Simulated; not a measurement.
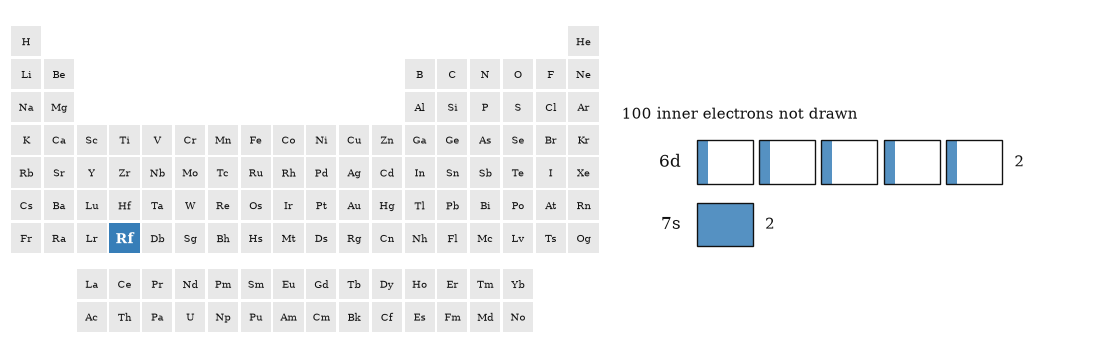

**Figure 1.** Left, the place of rutherfordium in the periodic table; right, the outer shells as the input fills them: a box for each of the 2l + 1 orbitals, shaded by the share of the shell that is filled, with the electron count at the right.

## Atomic calculation, with input and output: Rf

System: Rf, configuration [Rn] 5f14 6d2 7s2.
Method: scalar-relativistic Kohn-Sham, SCAN, spin-polarised, spherical densities, finite nucleus (a radial solver).

### The input
```
Z 104
configuration [Rn] 5f14 6d2 7s2
relativity scalar-relativistic
functional scan,scan
spin polarised
nucleus finite rms 5.9532 fm
c 137.035999084
```

Energies in input and log are in hartree, lengths in bohr (the nuclear radius in fm).

Hardware: 1 CPU thread, shared host.

The run was one of a batch that the task file lists, launched with:
```bash
python <driver script> task.json out
```

### Output
```
1s      1   1.0000       -5799.10938857
2s      1   1.0000       -1141.12267083
2p      1   3.0000        -898.94668191
3s      1   1.0000        -299.68849175
3p      1   3.0000        -234.06938677
3d      1   5.0000        -187.60687133
4s      1   1.0000         -82.01306802
4p      1   3.0000         -60.65542353
4d      1   5.0000         -42.86243242
4f      1   7.0000         -25.39135646
5s      1   1.0000         -19.43812597
5p      1   3.0000         -12.53527863
5d      1   5.0000          -6.30253200
5f      1   7.0000          -0.63671671
6s      1   1.0000          -2.80444268
6p      1   3.0000          -1.23790131
6d      1   2.0000          -0.09975259
7s      1   1.0000          -0.24513905
1s      2   1.0000       -5799.10938745
2s      2   1.0000       -1141.12201200
2p      2   3.0000        -898.94600255
3s      2   1.0000        -299.68848664
3p      2   3.0000        -234.06933001
3d      2   5.0000        -187.60648533
4s      2   1.0000         -82.01220864
4p      2   3.0000         -60.65479889
4d      2   5.0000         -42.86165430
4f      2   7.0000         -25.39062867
5s      2   1.0000         -19.43528525
5p      2   3.0000         -12.53339090
5d      2   5.0000          -6.30118208
6s      2   1.0000          -2.79285243
6p      2   3.0000          -1.21133033
6d      2   0.0000          -0.67484668
7s      2   1.0000          -0.19456178
Etot 9.13539043249287e+35
Ekin 3.6240573409659363e+19
Encl -2.0140386086916312e+20
Eh 9.135390432500596e+35
Exc -7.725436102909876e+23
err 1.5658856434379664e+26
it 41
```

### What the run reported

- outcome: not converged
- total energy: 913539043249286927146595870272651264.0000 hartree
- kinetic energy: 36240573409659363328.0000 hartree
- electron–nucleus energy: −201403860869163122688.0000 hartree
- Hartree energy: 913539043250059624362355415970742272.0000 hartree
- exchange–correlation energy: −772543610290987648155648.0000 hartree
- SCF iterations: 41
- wall time: 1.1 s

### Diagnosis

The run did not meet its convergence test in 41 iterations, so its last values are not results.
